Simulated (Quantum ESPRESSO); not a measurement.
**Grüneisen parameters and expansion of HfN (Fm-3m)**

Wanted: mode Grüneisen parameters of HfN and a free-energy fit over volumes.

Program: Quantum ESPRESSO 7.5. Level of theory: DFT PBEsol, scalar-relativistic, plane waves, GBRV ultrasoft pseudopotentials. Results are calculated unless marked as measured.

The database entry behind the starting cell differs from later determinations by our own check (about 0.3 % short), so it need not match the best structure at ambient conditions.

### 1. The starting structure

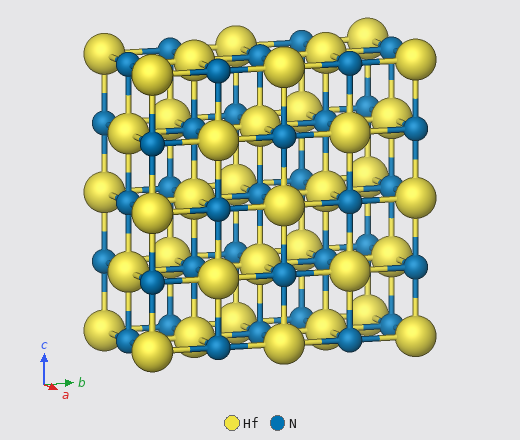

Start, viewed slightly off an axis; hafnium yellow, nitrogen blue. 1×2×2 cells are drawn. This picture shows the conventional cell, with its axes. Some periodic images of atoms are drawn too.

### 2. A first coarse run

A cheap single point shows whether the cell is a metal or an insulator and how far it is from rest; that sets the k-mesh and the occupations of what follows.

The input, probe.in:

```
&control
   calculation = 'scf'
   prefix = 'x'
   outdir = './tmp'
   pseudo_dir = './pseudo'
   tprnfor = .true.
   tstress = .true.
   verbosity = 'high'
/
&system
   ibrav = 0
   nat = 2
   ntyp = 2
   ecutwfc = 45.0
   ecutrho = 270.0
   occupations = 'smearing'
   smearing = 'gaussian'
   degauss = 0.01
/
&electrons
   conv_thr = 1.0d-07
   mixing_beta = 0.7
   electron_maxstep = 100
/
ATOMIC_SPECIES
 Hf    178.4900  Hf.upf
 N      14.0070  N.upf
CELL_PARAMETERS angstrom
     0.000000000    2.256000000    2.256000000
     2.256000000    0.000000000    2.256000000
     2.256000000    2.256000000    0.000000000
ATOMIC_POSITIONS crystal
 Hf     0.000000000   0.000000000   0.000000000
 N      0.500000000   0.500000000   0.500000000
K_POINTS automatic
 8 8 8 0 0 0
```

Command:

```console
$ OMP_NUM_THREADS=1 mpirun -n 8 pw.x -nk 8 -in probe.in > probe.out
```

The log of the run:

```text
Program PWSCF v.7.5

     This program is part of the open-source Quantum ESPRESSO suite
     for quantum simulation of materials; please cite
         "P. Giannozzi et al., J. Phys.:Condens. Matter 21 395502 (2009);
         "P. Giannozzi et al., J. Phys.:Condens. Matter 29 465901 (2017);
         "P. Giannozzi et al., J. Chem. Phys. 152 154105 (2020);
     in publications or presentations arising from this work. More details at

     Message from routine setup:
     using ibrav=0 with symmetry is DISCOURAGED, use correct ibrav instead

     G-vector sticks info
     --------------------
     sticks:   dense  smooth     PW     G-vecs:    dense   smooth      PW
     Sum         673     451    151                11575     6303    1211

     Using Slab Decomposition

     bravais-lattice index     =            0
     lattice parameter (alat)  =       6.0291  a.u.
     unit-cell volume          =     154.9687 (a.u.)^3
     number of atoms/cell      =            2
     number of atomic types    =            2
     number of electrons       =        17.00
     number of Kohn-Sham states=           13
     kinetic-energy cutoff     =      45.0000  Ry
     charge density cutoff     =     270.0000  Ry
     scf convergence threshold =      1.0E-07
     mixing beta               =       0.7000
     number of iterations used =            8  plain     mixing
     Exchange-correlation= SLA  PW   PSX  PSC
                           (   1   4  10   8   0   0   0)

     celldm(1)=   6.029107  celldm(2)=   0.000000  celldm(3)=   0.000000
     celldm(4)=   0.000000  celldm(5)=   0.000000  celldm(6)=   0.000000

     crystal axes: (cart. coord. in units of alat)
               a(1) = (   0.000000   0.707107   0.707107 )
               a(2) = (   0.707107   0.000000   0.707107 )
               a(3) = (   0.707107   0.707107   0.000000 )

     reciprocal axes: (cart. coord. in units 2 pi/alat)
               b(1) = ( -0.707107  0.707107  0.707107 )
               b(2) = (  0.707107 -0.707107  0.707107 )
               b(3) = (  0.707107  0.707107 -0.707107 )

     PseudoPot. # 1 for Hf read from file:
     ./pseudo/Hf.upf
     Pseudo is Ultrasoft + core correction, Zval = 12.0
     Using radial grid of  921 points,  8 beta functions with:
                l(1) =   0
                l(2) =   0
                l(3) =   0
                l(4) =   1
                l(5) =   1
                l(6) =   2
                l(7) =   2
                l(8) =   3
     Q(r) pseudized with  6 coefficients,  rinner =    1.200   1.200   1.200
                                                       1.200   1.200   1.200
                                                       1.200

     PseudoPot. # 2 for N  read from file:
     ./pseudo/N.upf
     Pseudo is Ultrasoft + core correction, Zval =  5.0
     Using radial grid of  729 points,  4 beta functions with:
                l(1) =   0
                l(2) =   0
                l(3) =   1
                l(4) =   1
     Q(r) pseudized with  8 coefficients,  rinner =    0.900   0.900   0.900

     atomic species   valence    mass     pseudopotential
     Hf               12.00   178.49000     Hf( 1.00)
     N                 5.00    14.00700     N ( 1.00)

     48 Sym. Ops., with inversion, found

                                    s                        frac. trans.

      isym =  1     identity

 cryst.   s( 1) = (     1          0          0      )
                  (     0          1          0      )
                  (     0          0          1      )

 cart.    s( 1) = (  1.0000000 -0.0000000  0.0000000 )
                  ( -0.0000000  1.0000000  0.0000000 )
                  ( -0.0000000  0.0000000  1.0000000 )

      isym =  2     180 deg rotation - cart. axis [0,0,1]

 cryst.   s( 2) = (     0          1         -1      )
                  (     1          0         -1      )
                  (     0          0         -1      )

 cart.    s( 2) = ( -1.0000000  0.0000000  0.0000000 )
                  (  0.0000000 -1.0000000  0.0000000 )
                  (  0.0000000 -0.0000000  1.0000000 )

      isym =  3     180 deg rotation - cart. axis [0,1,0]

 cryst.   s( 3) = (     0         -1          1      )
                  (     0         -1          0      )
                  (     1         -1          0      )

 cart.    s( 3) = ( -1.0000000 -0.0000000 -0.0000000 )
                  (  0.0000000  1.0000000 -0.0000000 )
                  (  0.0000000  0.0000000 -1.0000000 )

      isym =  4     180 deg rotation - cart. axis [1,0,0]

 cryst.   s( 4) = (    -1          0          0      )
                  (    -1          0          1      )
                  (    -1          1          0      )

 cart.    s( 4) = (  1.0000000  0.0000000 -0.0000000 )
                  ( -0.0000000 -1.0000000 -0.0000000 )
                  ( -0.0000000 -0.0000000 -1.0000000 )

      isym =  5     180 deg rotation - cart. axis [1,1,0]

 cryst.   s( 5) = (    -1          0          1      )
[...]
cart.    s( 5) = ( -0.0000000  1.0000000 -0.0000000 )
[...]
isym =  6     180 deg rotation - cart. axis [1,-1,0]

 cryst.   s( 6) = (     0         -1          0      )
[...]
cart.    s( 6) = (  0.0000000 -1.0000000 -0.0000000 )
[...]
isym =  7      90 deg rotation - cart. axis [0,0,-1]

 cryst.   s( 7) = (     0          1          0      )
[...]
cart.    s( 7) = (  0.0000000  1.0000000  0.0000000 )
[...]
isym =  8      90 deg rotation - cart. axis [0,0,1]

 cryst.   s( 8) = (     1          0         -1      )
[...]
cart.    s( 8) = ( -0.0000000 -1.0000000  0.0000000 )
[...]
isym =  9     180 deg rotation - cart. axis [1,0,1]

 cryst.   s( 9) = (    -1          1          0      )
[...]
cart.    s( 9) = (  0.0000000  0.0000000  1.0000000 )
[...]
isym = 10     180 deg rotation - cart. axis [-1,0,1]

 cryst.   s(10) = (     0          0         -1      )
[...]
cart.    s(10) = ( -0.0000000  0.0000000 -1.0000000 )
[...]
isym = 11      90 deg rotation - cart. axis [0,1,0]

 cryst.   s(11) = (     0          0          1      )
[...]
cart.    s(11) = ( -0.0000000 -0.0000000  1.0000000 )
[...]
isym = 12      90 deg rotation - cart. axis [0,-1,0]

 cryst.   s(12) = (     1         -1          0      )
[...]
occupation numbers
[...]
k =-0.0884-0.2652 0.2652 (   796 PWs)   bands (ev):

[...]
occupation numbers
[...]
k = 0.0000-0.1768 0.1768 (   799 PWs)   bands (ev):

[...]
occupation numbers
[...]
k = 0.3536 0.0000 0.0000 (   817 PWs)   bands (ev):

[...]
occupation numbers
[...]
k = 0.4419 0.0884-0.0884 (   792 PWs)   bands (ev):

[...]
occupation numbers
[...]
k =-0.1768-0.5303 0.5303 (   788 PWs)   bands (ev):

[...]
occupation numbers
[...]
k =-0.0884-0.4419 0.4419 (   789 PWs)   bands (ev):

[...]
occupation numbers
[...]
k = 0.0000-0.3536 0.3536 (   792 PWs)   bands (ev):

[...]
k = 0.5303-0.0000 0.0000 (   789 PWs)   bands (ev):

[...]
k =-0.0884-0.6187 0.6187 (   782 PWs)   bands (ev):

[...]
k = 0.0000-0.5303 0.5303 (   786 PWs)   bands (ev):

[...]
k =-0.7071 0.0000 0.0000 (   790 PWs)   bands (ev):

[...]
k = 0.3536 0.1768 0.0000 (   800 PWs)   bands (ev):

[...]
occupation numbers
[...]
k =-0.2652-0.4419 0.6187 (   791 PWs)   bands (ev):

[...]
occupation numbers
[...]
k =-0.1768-0.3536 0.5303 (   782 PWs)   bands (ev):

[...]
occupation numbers
[...]
k =-0.1768-0.5303 0.7071 (   793 PWs)   bands (ev):

[...]
occupation numbers
[...]
k =-0.0884-0.4419 0.6187 (   783 PWs)   bands (ev):

   -43.7356 -12.9220 -12.7031 -12.4980   3.1176  12.2509  13.2388  13.5494
    18.6109  21.5457  23.9655  24.5520  25.5527

     occupation numbers
     1.0000   1.0000   1.0000   1.0000   1.0000   1.0000   1.0000   1.0000
     0.9535   0.0000   0.0000   0.0000   0.0000

          k = 0.0000-0.3536 0.5303 (   788 PWs)   bands (ev):

   -43.7386 -12.9025 -12.7380 -12.4413   3.3195  11.6680  13.2073  13.3067
    20.1232  20.4782  23.3874  24.1091  26.5064

     occupation numbers
     1.0000   1.0000   1.0000   1.0000   1.0000   1.0000   1.0000   1.0000
     0.0000   0.0000   0.0000   0.0000   0.0000

          k =-0.7071 0.1768-0.0000 (   778 PWs)   bands (ev):

   -43.7326 -12.9715 -12.6179 -12.5620   2.7436  13.3121  13.7360  13.7767
    17.1263  22.8069  23.7691  24.3912  25.2176

     occupation numbers
     1.0000   1.0000   1.0000   1.0000   1.0000   1.0000   1.0000   1.0000
     1.0000   0.0000   0.0000   0.0000   0.0000

          k =-0.7071 0.3536 0.0000 (   772 PWs)   bands (ev):

   -43.7325 -12.7970 -12.7970 -12.5814   3.0818  12.6030  13.3100  13.3100
    19.9164  19.9164  24.3995  24.4082  24.9687

     occupation numbers
     1.0000   1.0000   1.0000   1.0000   1.0000   1.0000   1.0000   1.0000
     0.0000   0.0000   0.0000   0.0000   0.0000

     the Fermi energy is    18.7725 ev

!    total energy              =    -178.90841229 Ry
     estimated scf accuracy    <       0.00000003 Ry
     smearing contrib. (-TS)   =      -0.00055498 Ry
     internal energy E=F+TS    =    -178.90785731 Ry

     The total energy is F=E-TS. E is the sum of the following terms:
     one-electron contribution =      -5.02832647 Ry
     hartree contribution      =      13.17270692 Ry
     xc contribution           =     -80.84036237 Ry
     ewald contribution        =    -106.21187538 Ry

     convergence has been achieved in   8 iterations

     negative rho (up, down):  1.144E-01 0.000E+00

     Forces acting on atoms (cartesian axes, Ry/au):

     atom    1 type  1   force =    -0.00000000    0.00000000    0.00000000
     atom    2 type  2   force =     0.00000000   -0.00000000   -0.00000000
     The non-local contrib.  to forces
     atom    1 type  1   force =     0.00000000    0.00000000   -0.00000000
     atom    2 type  2   force =    -0.00000000    0.00000000    0.00000000
     The ionic contribution  to forces
     atom    1 type  1   force =     0.00000000    0.00000000    0.00000000
     atom    2 type  2   force =     0.00000000   -0.00000000    0.00000000
     The local contribution  to forces
     atom    1 type  1   force =    -0.00000000   -0.00000000   -0.00000000
     atom    2 type  2   force =    -0.00000000   -0.00000000   -0.00000000
     The core correction contribution to forces
     atom    1 type  1   force =     0.00000000   -0.00000000   -0.00000000
     atom    2 type  2   force =    -0.00000000   -0.00000000   -0.00000000
     The Hubbard contrib.    to forces
     atom    1 type  1   force =     0.00000000    0.00000000    0.00000000
     atom    2 type  2   force =     0.00000000    0.00000000    0.00000000
     The SCF correction term to forces
     atom    1 type  1   force =    -0.00000000    0.00000000   -0.00000000
     atom    2 type  2   force =    -0.00000000    0.00000000    0.00000000

     Total force =     0.000000     Total SCF correction =     0.000000

     Computing stress (Cartesian axis) and pressure

     negative rho (up, down):  1.144E-01 0.000E+00
          total   stress  (Ry/bohr**3)                   (kbar)     P=      -26.28
  -0.00017864   0.00000000   0.00000000          -26.28        0.00        0.00
   0.00000000  -0.00017864   0.00000000            0.00      -26.28        0.00
   0.00000000   0.00000000  -0.00017864            0.00        0.00      -26.28

     kinetic stress (kbar)  29284.67     -0.00      0.00
                               -0.00  29284.67     -0.00
                                0.00     -0.00  29284.67

     local   stress (kbar)  21907.22      0.00      0.00
                                0.00  21907.22      0.00
                                0.00      0.00  21907.22

     nonloc. stress (kbar) -12644.75      0.00      0.00
                                0.00 -12644.75      0.00
                                0.00      0.00 -12644.75

     hartree stress (kbar)   4168.09     -0.00      0.00
                               -0.00   4168.09      0.00
                                0.00      0.00   4168.09

     exc-cor stress (kbar)  51953.49      0.00     -0.00
                                0.00  51953.49     -0.00
                               -0.00     -0.00  51953.49

     corecor stress (kbar) -61087.55     -0.00      0.00
                               -0.00 -61087.55      0.00
                                0.00      0.00 -61087.55

     ewald   stress (kbar) -33607.45      0.00     -0.00
                                0.00 -33607.45     -0.00
                               -0.00     -0.00 -33607.45

     hubbard stress (kbar)      0.00      0.00      0.00
                                0.00      0.00      0.00
[...]
DFT-D   stress (kbar)      0.00      0.00      0.00
[...]
XDM     stress (kbar)      0.00      0.00      0.00
[...]
dft-nl  stress (kbar)      0.00      0.00      0.00
                                0.00      0.00      0.00
                                0.00      0.00      0.00

     TS-vdW  stress (kbar)      0.00      0.00      0.00
                                0.00      0.00      0.00
                                0.00      0.00      0.00

     MDB     stress (kbar)      0.00      0.00      0.00
                                0.00      0.00      0.00
                                0.00      0.00      0.00

     3D-RISM stress (kbar)      0.00      0.00      0.00
                                0.00      0.00      0.00
                                0.00      0.00      0.00

     Writing all to output data dir ./tmp/x.save/ :
     XML data file, charge density, pseudopotentials, collected wavefunctions

   JOB DONE.
```

It took 1.9 s on 8 MPI ranks of Arm Neoverse V1, shared host; 15 s of CPU time.

This run has no spin polarisation although its electron count is odd.

Numbers from this step:

```
volume per atom   : 11.48 Å³
pressure          : -2.628 GPa
gap on the k-mesh : 0 eV
```

The start is under -2.6 GPa at this level and looks like a metal on this mesh.

(Continued in part 2 of 6.)

[Logs are printed without paths, hosts, clocks, repeated set-up lines and the standing remarks that a program may print on its own settings, such as how far it seeks lower states.]

[Hosts, paths, dates, database ids (printed as entryN), source tags and the programs' standing remarks are cut or masked in the printed files.]

[A step with changed settings may run another functional than the one named; its input shows which.]

[Of the runs on displaced cells, only some may be shown.]
